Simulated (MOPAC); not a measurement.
# PM6-D3H4 run of CH4AlNO (SMILES N[C](=O)[AlH2])

What is the adiabatic ionisation energy of CH4AlNO at PM6-D3H4? 

The results are computed with MOPAC 23.2.5.

3 further runs of the same task are left out: 3 set aside as unsound or not needed.

## 1. The system as given

CH4AlNO: 8 atoms, total charge 0, spin state singlet. As SMILES, `N[C](=O)[AlH2]`. All atoms were displaced at random from a relaxed shape. The run starts from this shape.

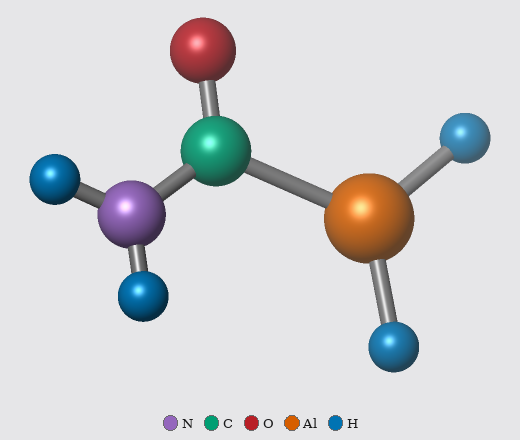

Viewed from a chosen angle; nitrogen purple, carbon teal, oxygen red, aluminium orange, hydrogen blue.

## 2. A structure relaxation at PM6-D3H4

Contents of mol.mop:

```
GRADIENTS GNORM=0.02 DISP MULLIK CYCLES=300 EF PM6-D3H4 AUX(PRECISION=6) THREADS=1
job CH4AlNO

N      0.477319     0.783575     1.119853
C     -0.372069     0.551230     0.101416
O     -1.256087     1.340634    -0.173446
Al    -0.165334    -1.079286    -1.055406
H      1.231203     0.156499     1.321910
H      0.372920     1.617403     1.689296
H     -1.200261    -1.284800    -2.246984
H      0.984819    -2.124978    -0.791548
```

The run is started by

```sh
$ mopac mol.mop
```

mol.out:

```text
MOPAC v23.2.5
PM6-D3H4 CALCULATION RESULTS
[...]
 *  GNORM      - EXIT WHEN GRADIENT NORM DROPS BELOW 0.020
[...]
           Empirical Formula: C H4 N O Al  =     8 atoms
      MOLECULAR POINT GROUP   :   Cs
[...]
 CYCLE:     1 TIME:   0.000 TIME LEFT:  2.00D  GRAD.:    74.925 HEAT:  20.28973
[...]
 CYCLE:    90 TIME:   0.000 TIME LEFT:  2.00D  GRAD.:     0.155 HEAT:  17.96768
[...]
     SCF FIELD WAS ACHIEVED
[...]
                              SUM =         17.96768 KCAL/MOL = FINAL HEAT OF FORMATION
          TOTAL ENERGY            =       -697.00143 EV
          ELECTRONIC ENERGY       =      -1899.57497 EV
          CORE-CORE REPULSION     =       1202.57354 EV
          COSMO AREA              =        113.75 SQUARE ANGSTROMS
          COSMO VOLUME            =        101.07 CUBIC ANGSTROMS
          GRADIENT NORM           =          0.15456          =       0.05465 PER ATOM
          IONIZATION POTENTIAL    =          9.442466 EV
          HOMO LUMO ENERGIES (EV) =         -9.442 -0.111
          NO. OF FILLED LEVELS    =         11
          MOLECULAR WEIGHT        =         73.0302         POINT GROUP:  C1
[...]
                             CARTESIAN COORDINATES
   1    N        0.515148115     0.780540211     1.103503260
   2    C       -0.377510356     0.537809039     0.068392037
   3    O       -1.293398586     1.308757422    -0.155683912
   4   Al       -0.172882325    -1.068723846    -1.056648397
   5    H        1.280847518     0.162840969     1.337078247
   6    H        0.383512640     1.617847936     1.671388102
   7    H       -1.109624007    -1.164233127    -2.302088949
   8    H        0.899419707    -2.122333402    -0.623092447
           Empirical Formula: C H4 N O Al  =     8 atoms
      MOLECULAR POINT GROUP   :   C1
[...]
              NET ATOMIC CHARGES AND DIPOLE CONTRIBUTIONS
  ATOM NO.   TYPE          CHARGE      No. of ELECS.   s-Pop       p-Pop       d-Pop
    1          N          -0.573589        5.5736     1.48214     4.09145
    2          C           0.314590        3.6854     1.18662     2.49879
    3          O          -0.541118        6.5411     1.85217     4.68895
    4         Al           0.400307        2.5997     1.08993     1.48143     0.02833
    5          H           0.259354        0.7406     0.74065
    6          H           0.262540        0.7375     0.73746
    7          H          -0.045910        1.0459     1.04591
    8          H          -0.076173        1.0762     1.07617
 DIPOLE           X         Y         Z       TOTAL
 POINT-CHG.     3.034    -3.518    -0.055     4.646
 HYBRID         0.074     0.820     0.793     1.142
 SUM            3.109    -2.699     0.738     4.182
[...]
 * JOB ENDED NORMALLY *
[...]
```

It took 0.14 s on 1 thread of Intel Xeon 6975P-C (Granite Rapids), shared host.

The path in brief:

| step | energy from the first frame kept (eV) | largest force (eV/Å) |
| --- | --- | --- |
| 0 | 0.0000 | 2.4629 |
| 4 | -0.0885 | 0.5694 |
| 8 | -0.0996 | 0.0793 |
| 12 | -0.1001 | 0.0131 |
| 16 | -0.1001 | 0.0033 |
| 20 | -0.1001 | 0.0031 |
| 24 | -0.1001 | 0.0016 |
| 28 | -0.1001 | 0.0017 |
| 32 | -0.1001 | 0.0038 |
| 36 | -0.1001 | 0.0246 |
| 40 | -0.1003 | 0.0270 |
| 44 | -0.1007 | 0.0123 |
| 48 | -0.1007 | 0.0182 |
| 52 | -0.1007 | 0.0039 |
| 56 | -0.1007 | 0.0043 |
| 60 | -0.1007 | 0.0037 |
| 64 | -0.1007 | 0.0037 |
| 68 | -0.1007 | 0.0037 |
| 72 | -0.1007 | 0.0037 |
| 76 | -0.1007 | 0.0037 |
| 80 | -0.1007 | 0.0037 |
| 84 | -0.1007 | 0.0037 |
| 88 | -0.1007 | 0.0037 |
| 89 | -0.1007 | 0.0037 |

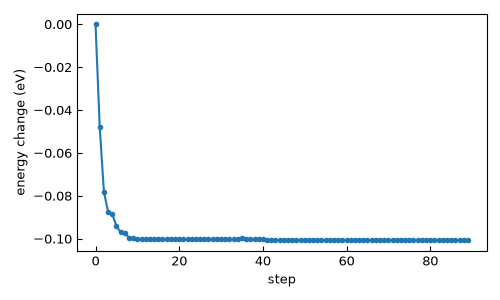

Energy along the run.

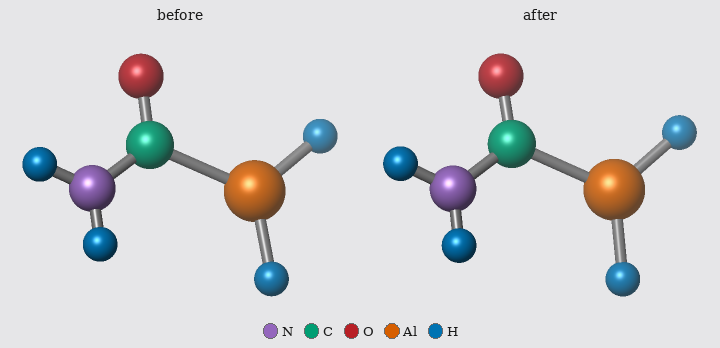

Before and after, at one scale.

After the run. Bond lengths: N1–C2 1.388 Å, C2–O3 1.218 Å, C2–Al4 1.972 Å, N1–H5 1.011 Å, N1–H6 1.020 Å, Al4–H7 1.561 Å, Al4–H8 1.565 Å. Angles: N1–C2–O3 120.7°, N1–C2–Al4 120.1°, O3–C2–Al4 119.3°, C2–N1–H5 123.5°, C2–N1–H6 118.4°, C2–Al4–H7 116.3°, C2–Al4–H8 117.5°, H5–N1–H6 118.1°, H7–Al4–H8 126.2°.

## 3. The doublet cation: a geometry optimisation at PM6-D3H4

Contents of calc.mop:

```
CHARGE=1 DOUBLET CYCLES=300 DISP UHF GNORM=0.05 PM6-D3H4 AUX(PRECISION=9) THREADS=1
job CH4AlNO

N      0.515148 1     0.780540 1     1.103503 1
C     -0.377510 1     0.537809 1     0.068392 1
O     -1.293399 1     1.308757 1    -0.155684 1
Al    -0.172882 1    -1.068724 1    -1.056648 1
H      1.280848 1     0.162841 1     1.337078 1
H      0.383513 1     1.617848 1     1.671388 1
H     -1.109624 1    -1.164233 1    -2.302089 1
H      0.899420 1    -2.122333 1    -0.623092 1
```

The run is started by

```sh
$ mopac calc.mop
```

calc.out:

```text
MOPAC v23.2.5
PM6-D3H4 CALCULATION RESULTS
[...]
 *  GNORM      - EXIT WHEN GRADIENT NORM DROPS BELOW 0.050
[...]
           Empirical Formula: C H4 N O Al  =     8 atoms
      MOLECULAR POINT GROUP   :   C1
[...]
 CYCLE:     1 TIME:   0.016 TIME LEFT:  2.00D  GRAD.:   145.780 HEAT:  221.2163
[...]
 CYCLE:    62 TIME:   0.000 TIME LEFT:  2.00D  GRAD.:     0.028 HEAT:  184.0799
[...]
     SCF FIELD WAS ACHIEVED
[...]
                              SUM =        184.07987 KCAL/MOL = FINAL HEAT OF FORMATION
          TOTAL ENERGY            =       -689.78251 EV
          ELECTRONIC ENERGY       =      -1877.68795 EV
          CORE-CORE REPULSION     =       1187.90545 EV
          COSMO AREA              =        117.60 SQUARE ANGSTROMS
          COSMO VOLUME            =        102.54 CUBIC ANGSTROMS
          GRADIENT NORM           =          0.02820          =       0.00997 PER ATOM
          IONIZATION POTENTIAL    =         15.500241 EV
          ALPHA SOMO LUMO (EV)    =        -15.500 -4.762
          BETA  SOMO LUMO (EV)    =        -16.558 -5.827
          NO. OF ALPHA ELECTRONS  =         11
          NO. OF BETA  ELECTRONS  =         10
          MOLECULAR WEIGHT        =         73.0302         POINT GROUP:  Cs
[...]
                             CARTESIAN COORDINATES
   1    N        0.483634036     1.262544847     1.521151371
   2    C        0.147833121     0.453457974     0.545974268
   3    O       -0.645708498     0.462090843    -0.397829381
   4   Al       -0.685601202    -1.061772661    -1.518996056
   5    H        1.217445653     0.972349514     2.193265804
   6    H        0.045086081     2.194510372     1.656970906
   7    H       -1.770124223    -0.715379451    -2.572668133
   8    H        0.337960439    -2.125679140    -1.042929926
           Empirical Formula: C H4 N O Al  =     8 atoms
      MOLECULAR POINT GROUP   :   Cs
[...]
              NET ATOMIC CHARGES AND DIPOLE CONTRIBUTIONS
  ATOM NO.   TYPE          CHARGE      No. of ELECS.   s-Pop       p-Pop       d-Pop
    1          N          -0.364247        5.3642     1.44406     3.92019
    2          C           0.415859        3.5841     1.23833     2.34581
    3          O          -0.349653        6.3497     1.79356     4.55609
    4         Al           0.677211        2.3228     1.08593     1.20358     0.03328
    5          H           0.327467        0.6725     0.67253
    6          H           0.311414        0.6886     0.68859
    7          H           0.003855        0.9961     0.99614
    8          H          -0.021906        1.0219     1.02191
 DIPOLE           X         Y         Z       TOTAL
 POINT-CHG.     1.563    -0.656     1.413     2.206
 HYBRID        -0.331     1.138     0.407     1.253
 SUM            1.231     0.483     1.820     2.249
[...]
                    (S**2)  =    0.755308
[...]
 * JOB ENDED NORMALLY *
[...]
```

It took 0.16 s on 1 thread of Intel Xeon 6975P-C (Granite Rapids), shared host.

Steps, from the record of the run:

| step | energy from the first frame kept (eV) | largest force (eV/Å) |
| --- | --- | --- |
| 0 | 0.0000 | 4.9308 |
| 3 | -0.3679 | 1.9449 |
| 6 | -0.5468 | 0.5025 |
| 9 | -0.6063 | 0.2028 |
| 12 | -0.6376 | 0.4296 |
| 15 | -0.9692 | 4.3664 |
| 18 | -1.4778 | 1.6640 |
| 21 | -1.5617 | 0.3052 |
| 24 | -1.5888 | 0.4362 |
| 27 | -1.6020 | 0.2790 |
| 30 | -1.6066 | 0.0397 |
| 33 | -1.6070 | 0.0362 |
| 36 | -1.6081 | 0.0746 |
| 39 | -1.6095 | 0.0398 |
| 42 | -1.6100 | 0.0354 |
| 45 | -1.6100 | 0.0056 |
| 48 | -1.6101 | 0.0068 |
| 51 | -1.6101 | 0.0168 |
| 54 | -1.6103 | 0.0137 |
| 57 | -1.6104 | 0.0065 |
| 60 | -1.6104 | 0.0019 |
| 61 | -1.6104 | 0.0007 |

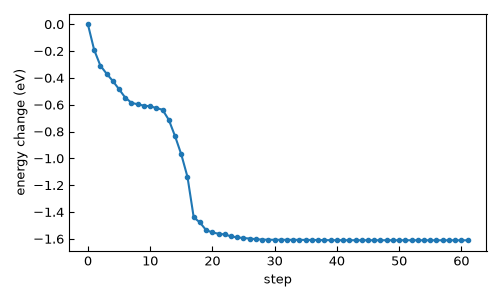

Energy along the run.

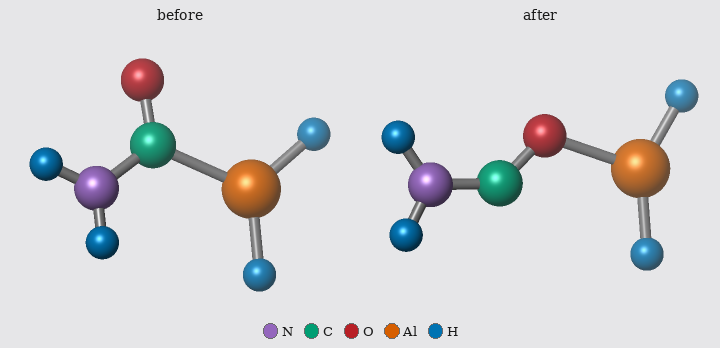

Before and after, at one scale.

After the run. Bond lengths: N1–C2 1.311 Å, C2–O3 1.233 Å, O3–Al4 1.892 Å, N1–H5 1.037 Å, N1–H6 1.039 Å, Al4–H7 1.551 Å, Al4–H8 1.551 Å. Angles: N1–C2–O3 136.9°, C2–O3–Al4 117.5°, C2–N1–H5 119.4°, C2–N1–H6 122.9°, O3–Al4–H7 103.7°, O3–Al4–H8 110.9°, H5–N1–H6 117.7°, H7–Al4–H8 145.4°.

## 4. Summary of results

Level: PM6-D3H4.

| quantity | value |
| --- | --- |
| run 1, PM6-D3H4: total energy at the end | -25.61433 Eh |
| run 1, PM6-D3H4: dipole moment | 4.18 D |
| run 1, PM6-D3H4: HOMO energy | -9.44 eV |
| run 1, PM6-D3H4: LUMO energy | -0.11 eV |
| run 1, PM6-D3H4: HOMO–LUMO gap | 9.33 eV |
| run 1, PM6-D3H4: dispersion energy | -1.99 kJ/mol |
| run 1, PM6-D3H4: heat of formation | 18.0 kcal/mol |
| doublet cation: total energy at the end | -25.34904 Eh |
| doublet cation: HOMO energy (over α and β) | -15.50 eV |
| doublet cation: LUMO energy (over α and β) | -5.83 eV |
| doublet cation: dispersion energy | -2.28 kJ/mol |
| doublet cation: heat of formation | 184.1 kcal/mol |
| doublet cation: ⟨S²⟩ | 0.755 |
| adiabatic ionisation energy (to the doublet cation, no zero-point term) | 7.203 eV |

**Reading.** The adiabatic ionisation energy (to the doublet cation, no zero-point term) is 7.20 eV (166 kcal/mol). The second species lost a bond as it relaxed, so this leads to another structure. The optimisation (run 1, PM6-D3H4) took 89 steps and changed the energy by -0.101 eV. Mulliken charges (run 1, PM6-D3H4) run from -0.76 on N1 to +0.79 on Al4. The optimisation (doublet cation) took 61 steps and changed the energy by -1.610 eV. Bonds broke or formed on the way.
